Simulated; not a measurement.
C2H6ClGa

The calculation's input:

```
crystal:
  periodic: [false, false, false]
  atoms:
    - symbol: C
      position_ang: [0.749956, 0.490414, -0.420006]
    - symbol: C
      position_ang: [0.776309, -1.034349, -0.552669]
    - symbol: Cl
      position_ang: [-1.546896, -0.296676, 2.124943]
    - symbol: Ga
      position_ang: [-0.430962, 1.202044, 0.996175]
    - symbol: H
      position_ang: [0.428388, 0.970272, -1.362415]
    - symbol: H
      position_ang: [-0.704622, 2.677222, 1.447559]
    - symbol: H
      position_ang: [1.758758, 0.894864, -0.219629]
    - symbol: H
      position_ang: [1.118123, -1.517327, 0.375953]
    - symbol: H
      position_ang: [-0.223660, -1.440812, -0.769759]
    - symbol: H
      position_ang: [1.450925, -1.356512, -1.363690]
basis:
  gaussian:
    orbitals: def2-TZVPD
magnetization:
  spin_polarized: false
  initial_magnetization: 0
hamiltonian:
  xc: pbe0
output: {forces: true, orbitals: {seedname: orbitals}}
```

Command:

```sh
dft run input.yaml --threads 2 --pin off --max-ram 4350MiB --events-out events.jsonl --progress --plain --runs-dir runs
```

Geometry: B3LYP-D3(BJ)/def2-SVP.

Computed with an electronic-structure code, isolated molecule in a Gaussian basis; Kohn-Sham density functional theory, functional PBE0.

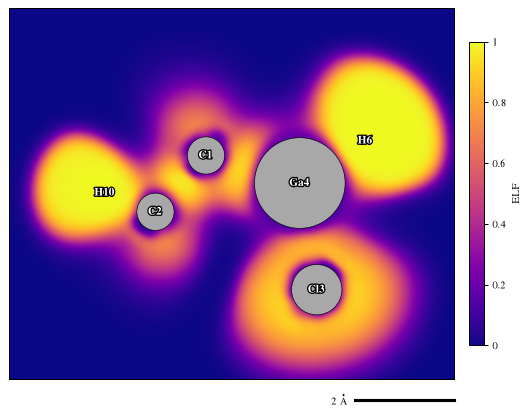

Figure 1. Electron localisation function on the plane of atoms C1, Ga4 and Cl3. Grey discs cover the atomic cores.

Interpret the plot.

- Atoms in the plane: C, Cl, Ga and H.
- C–C (1.53 Å): the ELF peaks at about 0.95 between the atoms (localised, covalent bonding).
- C–Ga (1.98 Å): the ELF peaks at about 0.90 in the valence shell of C, 0.7 Å from its nucleus, and is about 0.60 at the midpoint.
- Ga–Cl (2.18 Å): the ELF peaks at about 0.85 in the valence shell of Cl, 0.8 Å from its nucleus, and is about 0.60 at the midpoint.
- C–H (1.10 Å): the ELF climbs to about 1 towards the hydrogen, as it does in any bond to H (a covalent bond by its length).
- Ga–H (1.57 Å): the ELF climbs to about 1 towards the hydrogen.
- The ELF also peaks beside Cl3, away from the bonds: lone-pair regions.

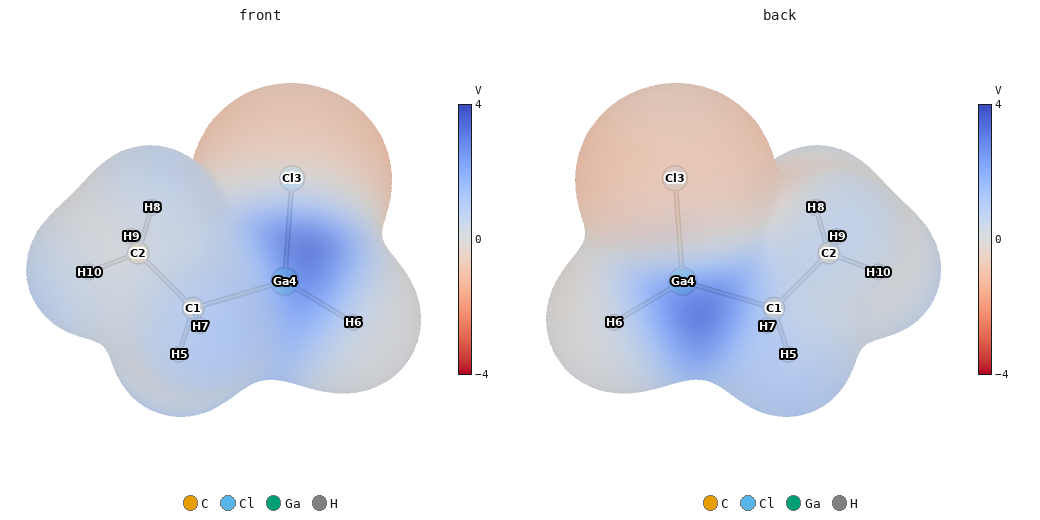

Figure 2. The molecular electrostatic potential painted on the density surface at 0.002 e/bohr³, seen from the front and from behind; red is negative and blue positive.

Which sites attract a positive test charge, and which a negative one?

A positive charge is drawn to the negative regions and a negative charge to the positive ones. The most negative region (about −0.9 V) lies over Cl3, the most positive (about +3.0 V) over Ga4.

What dipole moment does the calculation give?

Its dipole moment is 2.71 D.

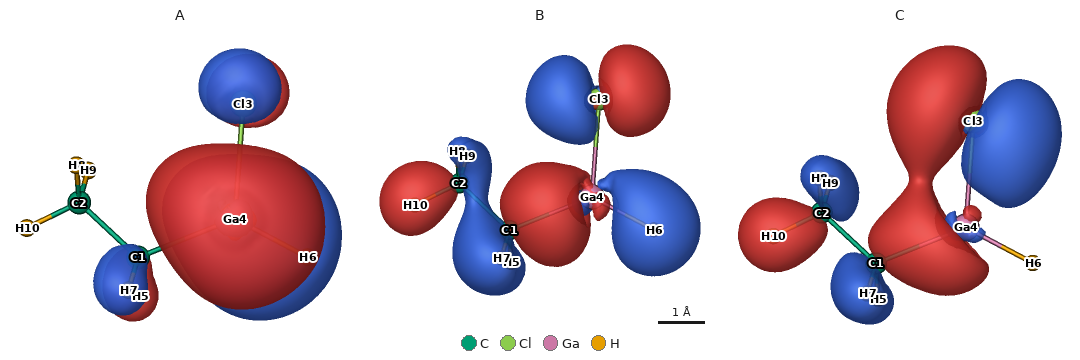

Figure 3. Three frontier orbitals at ±0.08 Å⁻³ᐟ² (red and blue are the two phases), in no order.

Order the three orbitals by energy and name them.

C is the HOMO−1 (−8.84 eV). It lies mainly on Cl3 (about 65 %), Ga4 (about 10 %) and C1 (about 10 %). B is the HOMO (−7.88 eV). It lies mainly on C1 (about 25 %), Cl3 (about 25 %), Ga4 (about 20 %), H6 (about 10 %) and C2 (about 5 %). A is the LUMO (−1.39 eV). It lies mainly on Ga4 (about 75 %), Cl3 (about 10 %) and H6 (about 5 %).

What is the HOMO–LUMO gap?

6.49 eV between the orbital energies.

Cost: the run behind this (10 atoms in its input) took 9.6 s of wall time on 2 threads of Arm Neoverse V1. The host was shared, so the time is rough. The program was a development build.
